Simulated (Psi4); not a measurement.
# CHClFNSi (SMILES FC1=N[SiH]1Cl): r2SCAN/6-31G(d) (spherical functions)

What is the vertical singlet–triplet gap of CHClFNSi at r2SCAN/6-31G* (spherical functions)? 

The calculation is run with Psi4 1.11.

1 further run of the same task is left out (it didn't finish).

**1. The system as given**

The species is CHClFNSi (6 atoms), meant as a singlet with charge 0. As SMILES, `FC1=N[SiH]1Cl`. The coordinates come from a PBE0-D4/def2-TZVP relaxation.

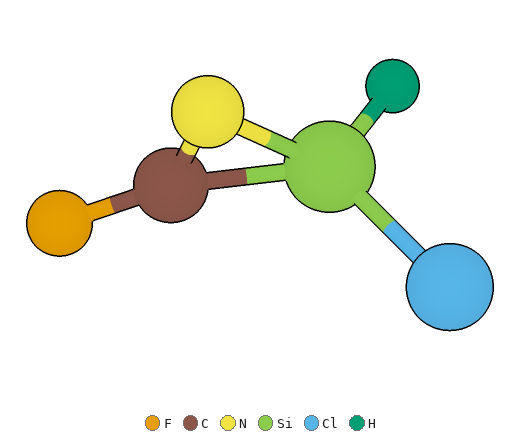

The structure, seen from a chosen angle (fluorine amber, carbon brown, nitrogen yellow, silicon green, chlorine blue, hydrogen teal).

**2. The energy at r2SCAN/6-31G(d) (spherical functions)**

Contents of chclfnsi.xyz:

```xyz
6
CHClFNSi
F      0.158300    -2.281300    -0.638700
C      0.216600    -1.043700    -0.212100
N      1.240300    -0.391700     0.161000
Si    -0.233900     0.593200     0.234800
Cl    -0.525700     2.070200    -1.116500
H     -0.813600     0.989400     1.525400
```

Contents of job.py:

```python
import psi4

psi4.set_memory('2200 MB')
psi4.set_num_threads(1)
psi4.set_output_file('psi4.out', False)

with open('chclfnsi.xyz') as f:
    atoms = ''.join(f.readlines()[2:])
molecule = psi4.geometry('0 1\n' + atoms + 'symmetry c1\nno_reorient\nno_com')

psi4.set_options({
    'basis': '6-31G*',
    'reference': 'rks',
    'puream': True,
    'e_convergence': 1e-09,
    'd_convergence': 1e-08,
    'scf_type': 'pk',
    'dft_radial_points': 99,
    'dft_spherical_points': 590,
})

e, wfn = psi4.energy("r2scan", molecule=molecule, return_wfn=True)
psi4.oeprop(wfn, "WIBERG_LOWDIN_INDICES", "MAYER_INDICES", "LOWDIN_CHARGES", title="R2SCAN")
print('E =', round(e, 9))
```

The run is started by

```sh
python job.py
```

psi4.out:

```text
[...]
  Running in c1 symmetry.
[...]
  Nuclear repulsion =  257.916144657430209
[...]
  Multiplicity = 1
[...]
  Nalpha       = 27
  Nbeta        = 27
[...]
    Number of basis functions: 80
[...]
   @RKS iter   1:  -942.55164758483829    1.97840e-01   8.74906e-03 ADIIS/DIIS
[...]
   @RKS iter  13:  -942.79529363702636   -1.93268e-12   4.11797e-09 DIIS
[...]
    Orbital Energies [Eh]
    ---------------------
    Doubly Occupied:
       1A   -101.211319     2A    -65.903849     3A    -24.552421
       4A    -14.196310     5A    -10.182056     6A     -9.390235
       7A     -7.133375     8A     -7.127113     9A     -7.126495
      10A     -5.280891    11A     -3.623851    12A     -3.622578
      13A     -3.620628    14A     -1.228639    15A     -0.931567
      16A     -0.821410    17A     -0.589063    18A     -0.533717
      19A     -0.466966    20A     -0.459924    21A     -0.424338
      22A     -0.401347    23A     -0.361814    24A     -0.341234
      25A     -0.320773    26A     -0.319281    27A     -0.239850
[...]
  @RKS Final Energy:  -942.79529363702636
   => Energetics <=
    Nuclear Repulsion Energy =            257.9161446574302090
    One-Electron Energy =               -1814.4451471622603549
    Two-Electron Energy =                 685.9873937259442300
    DFT Exchange-Correlation Energy =     -72.2536848581403319
    Empirical Dispersion Energy =           0.0000000000000000
    VV10 Nonlocal Energy =                  0.0000000000000000
    Total Energy =                       -942.7952936370263615
[...]
 Multipole Moments:
 ------------------------------------------------------------------------------------
     Multipole            Electronic (a.u.)      Nuclear  (a.u.)        Total (a.u.)
 ------------------------------------------------------------------------------------
 L = 1.  Multiply by 2.5417464519 to convert [e a0] to [Debye]
 Dipole X            :          2.3942218           -3.0588997           -0.6646779
 Dipole Y            :        -28.0576781           28.2548071            0.1971290
 Dipole Z            :         38.2679714          -37.9113076            0.3566638
 Magnitude           :                                                    0.7796574
[...]
```

The script printed:

```text
E = -942.795293637
```

Run time: 43 s. Hardware: 1 thread of Intel Xeon Platinum 8259CL at 2.50GHz (Skylake/Cascade Lake), shared host; peak memory 1.1 GiB.

**3. The triplet: energy and forces at U-r2SCAN/6-31G(d) (spherical functions)**

Contents of chclfnsi.inp:

```
memory 2.2 GB

molecule molecule1 {
  0 3
  F      0.158300    -2.281300    -0.638700
  C      0.216600    -1.043700    -0.212100
  N      1.240300    -0.391700     0.161000
  Si    -0.233900     0.593200     0.234800
  Cl    -0.525700     2.070200    -1.116500
  H     -0.813600     0.989400     1.525400
  units angstrom
  symmetry c1
  no_reorient
  no_com
}

set basis 6-31G*
set reference uks
set puream true
set e_convergence 1e-09
set d_convergence 1e-08
set scf_type pk
set dft_radial_points 99
set dft_spherical_points 590
set maxiter 100

E, wfn = gradient('r2scan', return_wfn=True)
oeprop(wfn, 'QUADRUPOLE', 'DIPOLE', 'LOWDIN_CHARGES', title='R2SCAN')
```

The run is started by

```sh
psi4 -i chclfnsi.inp -o chclfnsi.out -n 1
```

chclfnsi.out:

```text
[...]
  Running in c1 symmetry.
[...]
  Nuclear repulsion =  257.916144657430209
[...]
  Multiplicity = 3
[...]
  Nalpha       = 28
  Nbeta        = 26
[...]
    Number of basis functions: 80
[...]
   @UKS iter   1:  -942.18490340275594    5.64584e-01   1.08736e-02 DIIS/ADIIS
[...]
   @UKS iter  20:  -942.64172504915075   -4.66116e-12   7.25676e-09 DIIS
[...]
   @S^2 Observed:                2.012169353E+00
[...]
  @UKS Final Energy:  -942.64172504915075
   => Energetics <=
    Nuclear Repulsion Energy =            257.9161446574302090
    One-Electron Energy =               -1814.3269340273552643
    Two-Electron Energy =                 686.0573323264686678
    DFT Exchange-Correlation Energy =     -72.2882680056942490
    Empirical Dispersion Energy =           0.0000000000000000
    VV10 Nonlocal Energy =                  0.0000000000000000
    Total Energy =                       -942.6417250491507502
[...]
  -Total Gradient:
     Atom            X                  Y                   Z
    ------   -----------------  -----------------  -----------------
       1        0.019929998444     0.025211549726     0.005199481390
       2        0.059032947419     0.071972615180     0.045058017138
       3       -0.079610622246    -0.078305378232    -0.041171572820
       4       -0.004359611762    -0.011397428982    -0.013105016360
       5        0.002915572192    -0.005748135405     0.004002719818
       6        0.002047450208    -0.001467377997    -0.000406718310
[...]
 Multipole Moments:
 ------------------------------------------------------------------------------------
     Multipole            Electronic (a.u.)      Nuclear  (a.u.)        Total (a.u.)
 ------------------------------------------------------------------------------------
 L = 1.  Multiply by 2.5417464519 to convert [e a0] to [Debye]
 Dipole X            :          2.4159072           -3.0588997           -0.6429925
 Dipole Y            :        -27.8340164           28.2548071            0.4207906
 Dipole Z            :         38.2820163          -37.9113076            0.3707088
 Magnitude           :                                                    0.8531876
 L = 2.  Multiply by 1.3450342976 to convert [e a0^2] to [Debye ang]
 Quadrupole XX       :        -93.0279292           62.1416498          -30.8862795
 Quadrupole XY       :        104.8362925         -104.4749946            0.3612979
[...]
```

Run time: 99 s. Hardware: 1 thread of Intel Xeon Platinum 8259CL at 2.50GHz (Skylake/Cascade Lake), shared host; peak memory 1.1 GiB.

**4. Outcome**

At r2SCAN/6-31G* (spherical functions):

| quantity | value |
| --- | --- |
| singlet: total energy | -942.79529 Eh |
| singlet: dipole moment | 1.98 D |
| singlet: HOMO energy | -6.53 eV |
| singlet: LUMO energy | -1.38 eV |
| singlet: HOMO–LUMO gap | 5.14 eV |
| triplet: total energy | -942.64173 Eh |
| triplet: dipole moment | 2.17 D |
| triplet: HOMO energy (highest over α and β) | -2.19 eV |
| triplet: ⟨S²⟩ | 2.012 |
| triplet: largest force on an atom | 6.120 eV/Å |
| vertical energy of the triplet above the singlet | 4.179 eV |

In words: At this shape the triplet lies 4.18 eV (96 kcal/mol) above the singlet.
